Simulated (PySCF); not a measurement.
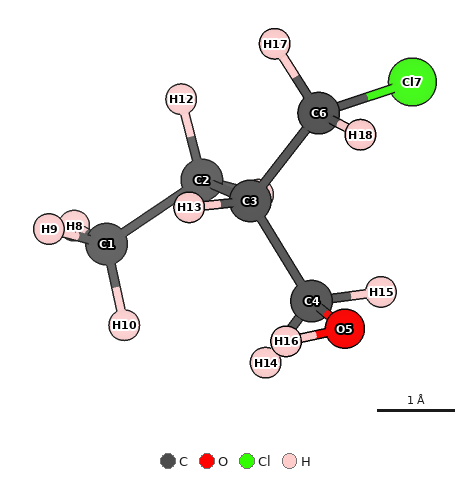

Figure 1. The input geometry (ball-and-stick view, seen at a tilt; atoms are numbered from 1 in the order of the input). Bond lengths as drawn: C–C 1.52 to 1.54 Å, C–Cl 1.78 Å, C–H 1.09 to 1.10 Å, C–O 1.41 Å and H–O 0.96 Å.

**NMR shielding calculation of C$_{5}$H$_{11}$ClO**

C$_{5}$H$_{11}$ClO, computed with GIAO B3LYP/pcSseg-1 NMR shielding, non-relativistic, gas phase (PySCF 2.14.0).

The geometry comes from this level: GFN2-xTB. Figures and captions count atoms from 1; the log counts them from 0 in places.

Input file
```
{"job": {"kind": "nmr", "xc": "B3LYP", "basis": "pcSseg-1", "pop": true}, "charge": 0, "multiplicity": 1}
C      2.186342    -0.271791    -0.087470
C      1.009682     0.619627     0.291906
C     -0.319943     0.130561    -0.294508
C     -0.886428    -1.063327     0.489452
O     -2.006737    -1.639101    -0.137995
C     -1.362366     1.243833    -0.356112
Cl    -1.586263     2.024026     1.230870
H      3.106839     0.123415     0.335111
H      2.299616    -0.317162    -1.168785
H      2.050528    -1.283316     0.286667
H      0.922754     0.671661     1.378027
H      1.202589     1.630941    -0.072266
H     -0.149715    -0.189670    -1.331930
H     -0.101625    -1.815611     0.640449
H     -1.236891    -0.727781     1.468064
H     -1.738358    -1.996289    -0.991945
H     -1.065636     2.029812    -1.050690
H     -2.333148     0.836491    -0.640503
```

The first line tells a small driver script what to run in PySCF; the rest is the geometry in Å.

Hardware: 1 CPU thread, shared host.

Run as:
```bash
OMP_NUM_THREADS=1 python <driver script> task.json out
```

The program's output
```
coarse grid: 14960 points
cycle   1  E = -732.3807588376  dE =  6.077e-01  |g| = 7.244e-01  |ddm| = 3.578e+00
cycle   2  E = -732.2866570169  dE =  9.410e-02  |g| = 1.030e+00  |ddm| = 1.544e+00
cycle   3  E = -732.4845915063  dE = -1.979e-01  |g| = 1.003e-01  |ddm| = 1.012e+00
cycle   4  E = -732.4863287424  dE = -1.737e-03  |g| = 3.959e-02  |ddm| = 1.152e-01
cycle   5  E = -732.4866778833  dE = -3.491e-04  |g| = 8.344e-03  |ddm| = 4.125e-02
cycle   6  E = -732.4866934793  dE = -1.560e-05  |g| = 2.355e-03  |ddm| = 1.127e-02
cycle   7  E = -732.4866946193  dE = -1.140e-06  |g| = 4.589e-04  |ddm| = 2.894e-03
final grid: 138088 points
cycle   8  E = -732.5480365796  dE = -4.923e-05  |g| = 6.965e-03  |ddm| = 2.714e-02
cycle   9  E = -732.5480288199  dE =  7.760e-06  |g| = 8.918e-03  |ddm| = 1.275e-02
cycle  10  E = -732.5480485929  dE = -1.977e-05  |g| = 8.718e-04  |ddm| = 7.959e-03
cycle  11  E = -732.5480487403  dE = -1.474e-07  |g| = 2.794e-04  |ddm| = 1.094e-03
cycle  12  E = -732.5480487545  dE = -1.419e-08  |g| = 5.688e-05  |ddm| = 2.267e-04
cycle  13  E = -732.5480487551  dE = -6.160e-10  |g| = 1.826e-05  |ddm| = 7.630e-05
```

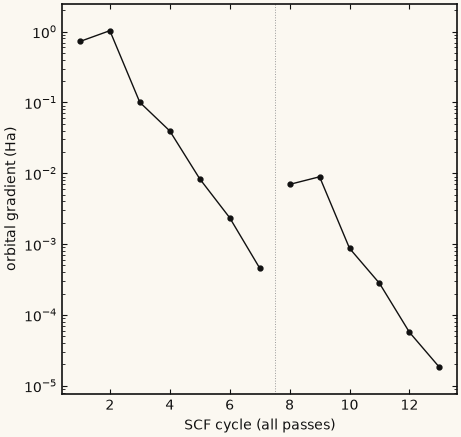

Figure 2. Convergence of the self-consistent field: orbital gradient against the SCF cycle. The dotted line marks the change from a coarse to the final integration grid. The first 7 cycles use a coarse grid, the final grid takes over at cycle 8, and the field converges after 13 cycles in all.

```
converged SCF energy = -732.5480487551

GIAO shielding tensors (ppm)
atom      isotropic    diamagn.    paramagn.     s11        s22        s33       span
  0 C      166.394     245.502     -79.108    151.654    164.776    182.753     31.099
  1 C      154.040     247.020     -92.981    140.943    156.692    164.483     23.540
  2 C      127.237     247.715    -120.478    110.104    130.469    141.137     31.034
  3 C      115.881     245.470    -129.589     82.358    104.427    160.859     78.501
  4 O      295.105     387.405     -92.300    236.431    280.764    368.121    131.690
  5 C      127.238     245.939    -118.702     95.050    130.959    155.704     60.654
  6 Cl     906.682    1147.262    -240.580    783.756    852.580   1083.710    299.954
  7 H       30.589      28.158       2.431     25.854     27.924     37.990     12.136
  8 H       31.025      30.317       0.709     26.942     29.011     37.123     10.180
  9 H       30.765      30.703       0.062     25.716     30.417     36.161     10.446
 10 H       30.337      31.504      -1.168     25.128     32.105     33.777      8.649
 11 H       30.527      31.656      -1.130     24.403     31.880     35.297     10.894
 12 H       30.840      34.474      -3.634     27.775     29.901     34.843      7.068
 13 H       27.842      31.816      -3.974     21.877     29.679     31.969     10.092
 14 H       27.849      30.208      -2.359     24.609     29.003     29.935      5.327
 15 H       32.309      32.560      -0.250     23.518     29.607     43.802     20.284
 16 H       28.322      30.040      -1.718     22.112     27.986     34.869     12.757
 17 H       27.340      29.379      -2.039     22.047     27.147     32.826     10.779
```

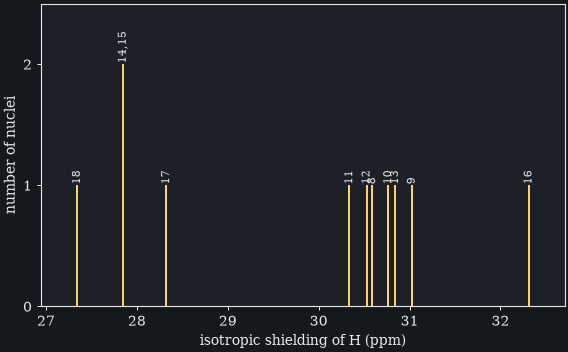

Figure 3. Isotropic shieldings of the hydrogen nuclei in this fixed geometry, labelled by atom number; shielding grows to the right, so chemical shift grows to the left. The least shielded is H18 (27.3 ppm), the most shielded H16 (32.3 ppm).

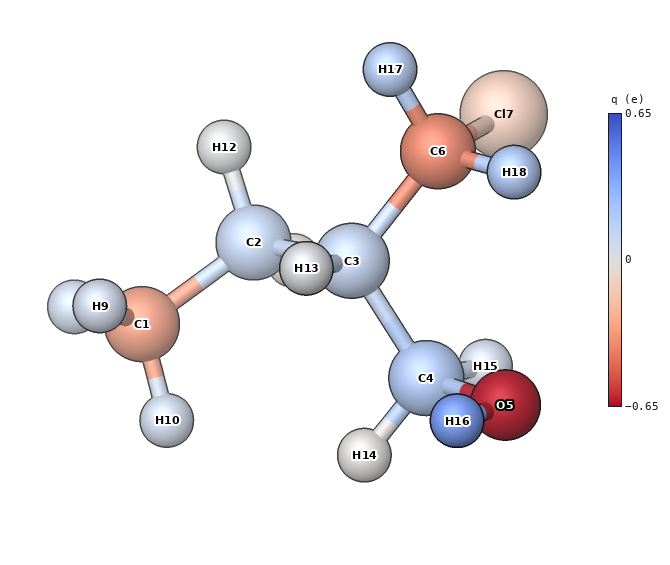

Figure 4. ESP-fitted charges, as the colour of each atom (ball-and-stick view, seen at a tilt; atoms are numbered from 1 in the order of the input). By element: C −0.40 to +0.21, O −0.62, Cl −0.14 and H −0.03 to +0.38 e.

Summary

| quantity | value |
| --- | --- |
| outcome | converged |
| total energy | −732.548049 hartree |
| HOMO | −7.59 eV |
| LUMO | 0.73 eV |
| dipole moment | 3.16 D |
| isotropic shielding, C | 115.9 to 166.4 ppm |
| isotropic shielding, O | 295.1 ppm |
| isotropic shielding, Cl | 906.7 ppm |
| isotropic shielding, H | 27.3 to 32.3 ppm |
| wall time | 24 s |
| peak memory | 0.85 GiB |

Remarks

Settings chosen away from the usual ones: B3LYP/pcSseg-1.

Hardware: one thread of Arm Neoverse V1. The machine was shared with other jobs.
